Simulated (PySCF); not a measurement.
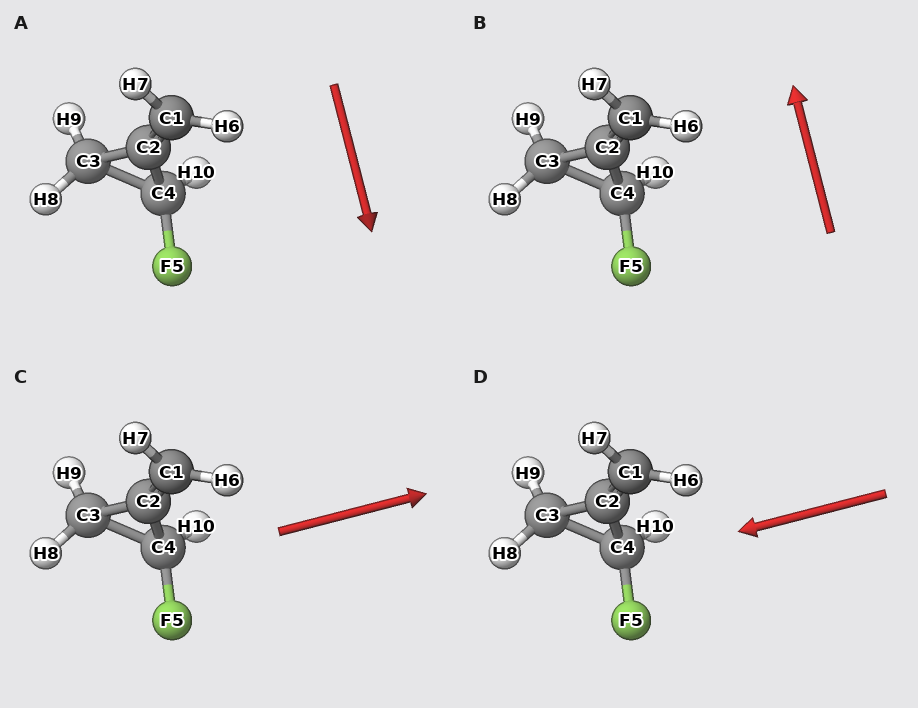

The same molecule four times, each with an arrow. Computed geometry: PBE0-D3(BJ)/def2-SVP optimisation. No frequency run is at hand to confirm it as a minimum. Properties computed with B3LYP/6-31G*, gas phase (PySCF 2.14.0).

Question: Which arrow points along the dipole moment, from the negative to the positive end?

Answer: B. The dipole moment is 1.46 D; it points from the side of F5 to the side of H7, H9 (the outermost atoms at the two ends).

Cost: the B3LYP/6-31G* indirect spin-spin coupling run behind this (10 atoms in its input) took 5.3 s (wall time) on one thread (processor not recorded).
